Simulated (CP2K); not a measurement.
# C3H2O (propiolaldehyde): B3LYP/6-31G(d) (spherical functions)

Aim: the energy change on altering one bond length of C3H2O (propiolaldehyde) at B3LYP/6-31G* (spherical functions), from 2 runs. 

The results are computed with CP2K 2026.2.

4 further runs of the same task are left out: 3 that didn't finish, 1 set aside as unsound or not needed.

**1. The molecule**

C3H2O has 6 atoms, charge 0, and is taken as a singlet. As SMILES, `C#CC=O`. The coordinates come from a PBE0-D4/def2-TZVP relaxation.

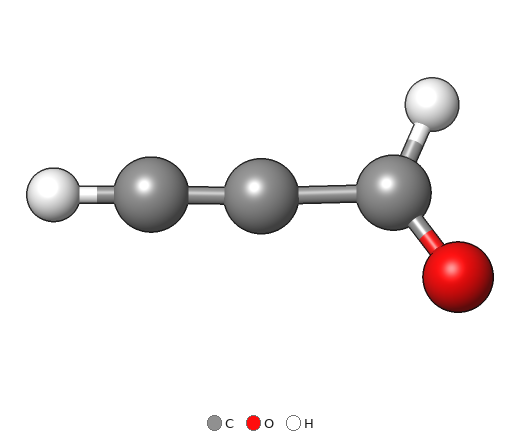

The structure, seen from a chosen angle (carbon grey, oxygen red, hydrogen white).

**2. The energy at B3LYP/6-31G(d) (spherical functions)**

File run.inp:

```
&GLOBAL
  PROJECT_NAME run
  RUN_TYPE ENERGY
  PRINT_LEVEL MEDIUM
&END

&FORCE_EVAL
  METHOD Quickstep
  &DFT
    BASIS_SET_FILE_NAME ./6_31gs.basis
    POTENTIAL_FILE_NAME POTENTIAL
    CHARGE 0
    MULTIPLICITY 1
    &QS
      METHOD GAPW
      EPS_DEFAULT 1.0E-10
    &END
    &MGRID
      CUTOFF 280
      REL_CUTOFF 50
      NGRIDS 4
    &END
    &POISSON
      PERIODIC NONE
      POISSON_SOLVER MULTIPOLE
    &END
    &SCF
      SCF_GUESS ATOMIC
      EPS_SCF 1.0E-07
      MAX_SCF 100
      ADDED_MOS 5
      &DIAGONALIZATION
        ALGORITHM STANDARD
      &END
      &MIXING
        METHOD DIRECT_P_MIXING
        ALPHA 0.4
      &END
    &END
    &XC
      &XC_FUNCTIONAL
        &HYB_GGA_XC_B3LYP
        &END
      &END
      &HF
        FRACTION 0.2
        &SCREENING
          EPS_SCHWARZ 1.0E-10
          SCREEN_ON_INITIAL_P F
        &END
        &INTERACTION_POTENTIAL
          POTENTIAL_TYPE COULOMB
        &END
        &MEMORY
          MAX_MEMORY 1050
        &END
      &END
    &END
    &PRINT
      &MOMENTS
        PERIODIC F
        REFERENCE COM
        MAX_MOMENT 1
      &END
      &MO ON
        ENERGIES T
        OCCUPATION_NUMBERS T
        NDIGITS 6
        &EACH
          QS_SCF 0
        &END
        ADD_LAST NUMERIC
      &END
      &LOWDIN ON
      &END
      &HIRSHFELD OFF
      &END
      &MO_MOLDEN ON
        NDIGITS 8
      &END
    &END
  &END
  &SUBSYS
    &CELL
      ABC [angstrom] 8.8 10.7 10.1
      PERIODIC NONE
    &END
    &COORD
      C      3.764550     6.422050     4.217950
      C      4.030450     5.559350     5.011150
      C      4.399450     4.558850     5.984150
      O      3.807550     3.523850     6.139150
      H      3.513350     7.176150     3.508250
      H      5.286650     4.818050     6.591750
    &END
    &KIND C
      BASIS_SET 6-31Gs
      POTENTIAL ALL
      LEBEDEV_GRID 194
      RADIAL_GRID 100
    &END
    &KIND O
      BASIS_SET 6-31Gs
      POTENTIAL ALL
      LEBEDEV_GRID 194
      RADIAL_GRID 100
    &END
    &KIND H
      BASIS_SET 6-31Gs
      POTENTIAL ALL
      LEBEDEV_GRID 194
      RADIAL_GRID 100
    &END
  &END
&END
```

Run with:

```sh
$ OMP_NUM_THREADS=1 cp2k.psmp -i run.inp -o run.out
```

Output:

```text
CP2K| version string:                                       CP2K version 2026.2
[...]
 GLOBAL| Method name                                                        CP2K
[...]
 GLOBAL| Run type                                                         ENERGY
[...]
 DFT| Spin restricted Kohn-Sham (RKS) calculation                            RKS
 DFT| Multiplicity                                                             1
[...]
 DFT| Charge                                                                   0
[...]
 FUNCTIONAL| HYB_GGA_XC_B3LYP:
[...]
 QS| Method:                                                                GAPW
[...]
 QS| Density cutoff [a.u.]:                                                140.0
[...]
 QS| Relative density cutoff [a.u.]:                                        25.0
[...]
                             - Atoms:                                          6
[...]
                             - Spherical basis functions:                     60
[...]
 Number of electrons:                                                         28
[...]
     1 P_Mix/Diag. 0.40E+00    2.3     0.46218152      -191.3779251100 -1.91E+02
[...]
    16 DIIS/Diag.  0.50E-07    1.1     0.00000003      -190.6404222856 -1.42E-13
  *** SCF run converged in    16 steps ***
[...]
  Overlap energy of the core charge distribution:               0.00007085704441
  Self energy of the core charge distribution:               -163.06930800276095
  Core Hamiltonian energy:                                    -27.54161582491725
  Hartree energy:                                              57.67822338460211
  Exchange-correlation energy:                                 -8.05998537166244
  Hartree-Fock Exchange energy:                                -4.88248005780299
[...]
                     Mulliken Population Analysis
 #  Atom  Element  Kind  Atomic population                           Net charge
       1     C        1          6.430935                             -0.430935
       2     C        1          5.695524                              0.304476
       3     C        1          5.895568                              0.104432
       4     O        2          8.326778                             -0.326778
       5     H        3          0.783535                              0.216465
       6     H        3          0.867659                              0.132341
 # Total charge                             28.000000                  0.000000
[...]
  Dipole moment [Debye]
    X=  0.8730881E+00 Y=  0.2546148E+01 Z= -0.8950966E+00  Total=      2.8366092
 ENERGY| Total FORCE_EVAL ( QS ) energy [hartree]           -190.640422285608338
[...]
```

Run time: 20 s. Hardware: 1 thread of Arm Neoverse V1, shared host; peak memory 0.55 GiB.

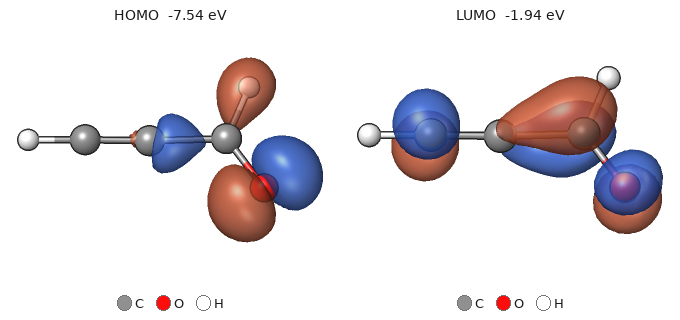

Frontier orbitals of this run, surfaces at ±0.2 Å^-3/2.

**3. The distorted shape, same level**

File calc.inp:

```
&GLOBAL
 PROJECT_NAME calc
 RUN_TYPE ENERGY
 PRINT_LEVEL MEDIUM
&END GLOBAL

&FORCE_EVAL
 METHOD QUICKSTEP
 &DFT
  BASIS_SET_FILE_NAME ./6_31gs.basis
  POTENTIAL_FILE_NAME POTENTIAL
  CHARGE 0
  MULTIPLICITY 1
  &QS
   METHOD GAPW
   EPS_DEFAULT 1.0E-10
  &END QS
  &MGRID
   CUTOFF 280
   REL_CUTOFF 50
   NGRIDS 4
  &END MGRID
  &POISSON
   PERIODIC NONE
   POISSON_SOLVER MULTIPOLE
  &END POISSON
  # self-consistent field
  &SCF
   SCF_GUESS ATOMIC
   EPS_SCF 1.0E-07
   MAX_SCF 40
   &OT ON
    MINIMIZER CG
    PRECONDITIONER FULL_SINGLE_INVERSE
   &END OT
   &OUTER_SCF
    EPS_SCF 1.0E-07
    MAX_SCF 10
   &END OUTER_SCF
  &END SCF
  &XC
   &XC_FUNCTIONAL
    &HYB_GGA_XC_B3LYP
    &END HYB_GGA_XC_B3LYP
   &END XC_FUNCTIONAL
   &HF
    FRACTION 0.2
    &SCREENING
     EPS_SCHWARZ 1.0E-10
     SCREEN_ON_INITIAL_P F
    &END SCREENING
    &INTERACTION_POTENTIAL
     POTENTIAL_TYPE COULOMB
    &END INTERACTION_POTENTIAL
    &MEMORY
     MAX_MEMORY 1050
    &END MEMORY
   &END HF
  &END XC
  &PRINT
   &MOMENTS
    PERIODIC F
    REFERENCE COM
    MAX_MOMENT 1
   &END MOMENTS
   &MO_CUBES
    NLUMO 3
    NHOMO -1
    WRITE_CUBE F
   &END MO_CUBES
   &LOWDIN ON
   &END LOWDIN
   &HIRSHFELD OFF
   &END HIRSHFELD
  &END PRINT
 &END DFT
 &SUBSYS
  # box in angstrom
  &CELL
   ABC [angstrom] 9.2 11.9 10.1
   PERIODIC NONE
  &END CELL
  &COORD
   C      0.348168     2.310279    -1.217797
   C      0.614068     1.447579    -0.424597
   C      0.983068     0.447079     0.548403
   O     -0.319100    -1.829900     0.889400
   H      0.096968     3.064379    -1.927497
   H      1.870268     0.706279     1.156003
  &END COORD
  &TOPOLOGY
   &CENTER_COORDINATES
   &END CENTER_COORDINATES
  &END TOPOLOGY
  &KIND C
   BASIS_SET 6-31Gs
   POTENTIAL ALL
   LEBEDEV_GRID 194
   RADIAL_GRID 100
  &END KIND
  &KIND O
   BASIS_SET 6-31Gs
   POTENTIAL ALL
   LEBEDEV_GRID 194
   RADIAL_GRID 100
  &END KIND
  &KIND H
   BASIS_SET 6-31Gs
   POTENTIAL ALL
   LEBEDEV_GRID 194
   RADIAL_GRID 100
  &END KIND
 &END SUBSYS
&END FORCE_EVAL
```

Run with:

```sh
$ OMP_NUM_THREADS=1 cp2k.psmp calc.inp > calc.out
```

Output:

```text
CP2K| version string:                                       CP2K version 2026.2
[...]
 GLOBAL| Method name                                                        CP2K
[...]
 GLOBAL| Run type                                                         ENERGY
[...]
 DFT| Spin restricted Kohn-Sham (RKS) calculation                            RKS
 DFT| Multiplicity                                                             1
[...]
 DFT| Charge                                                                   0
[...]
 FUNCTIONAL| HYB_GGA_XC_B3LYP:
[...]
 QS| Method:                                                                GAPW
[...]
 QS| Density cutoff [a.u.]:                                                140.0
[...]
 QS| Relative density cutoff [a.u.]:                                        25.0
[...]
                             - Atoms:                                          6
[...]
                             - Spherical basis functions:                     60
[...]
 Number of electrons:                                                         28
[...]
     1 OT CG       0.80E-01    2.3     0.61341559      -177.7724064986 -1.78E+02
[...]
    22 OT CG       0.14E-02    1.2     0.00000009      -190.3056928058  0.00E+00
  *** SCF run converged in    22 steps ***
[...]
  Overlap energy of the core charge distribution:               0.00006855714749
  Self energy of the core charge distribution:               -163.06930800276095
  Core Hamiltonian energy:                                    -28.28091240147225
  Hartree energy:                                              58.57941166071493
  Exchange-correlation energy:                                 -7.84398278718286
  Hartree-Fock Exchange energy:                                -4.81974079246394
[...]
                     Mulliken Population Analysis
 #  Atom  Element  Kind  Atomic population                           Net charge
       1     C        1          6.299394                             -0.299394
       2     C        1          5.769665                              0.230335
       3     C        1          6.130108                             -0.130108
       4     O        2          8.254615                             -0.254615
       5     H        3          0.756953                              0.243047
       6     H        3          0.789265                              0.210735
 # Total charge                             28.000000                  0.000000
[...]
  Dipole moment [Debye]
    X=  0.1906294E+01 Y=  0.5587547E+01 Z= -0.1981628E+01  Total=      6.2274785
[...]
 HOMO - LUMO gap [eV] :    1.754900
 ENERGY| Total FORCE_EVAL ( QS ) energy [hartree]           -190.305692805780950
[...]
```

Run time: 8.6 min. Hardware: 1 thread of Arm Neoverse V1, shared host; peak memory 0.61 GiB.

**4. Results**

At B3LYP/6-31G* (spherical functions):

| quantity | value |
| --- | --- |
| first shape: total energy | -190.64042 Eh |
| first shape: dipole moment | 2.84 D |
| first shape: HOMO energy | -7.54 eV |
| first shape: LUMO energy | -1.94 eV |
| first shape: HOMO–LUMO gap | 5.60 eV |
| distorted shape: total energy | -190.30569 Eh |
| distorted shape: dipole moment | 6.23 D |
| distorted shape: HOMO energy | -6.42 eV |
| distorted shape: LUMO energy | -4.66 eV |
| distorted shape: HOMO–LUMO gap | 1.75 eV |
| energy change with the C3–O4 bond stretched from 1.202 to 2.645 Å | 9.108 eV |

**Reading.** One bond (distorted shape) is far stretched, which a spin-restricted single reference describes badly; a broken-symmetry solution may lie lower. With the C3–O4 bond stretched from 1.202 to 2.645 Å the energy rises by 9.11 eV (210 kcal/mol). The first shape isn't relaxed at this level, so the change isn't measured from a minimum. A restricted reference can't describe the breaking bond well at this length.
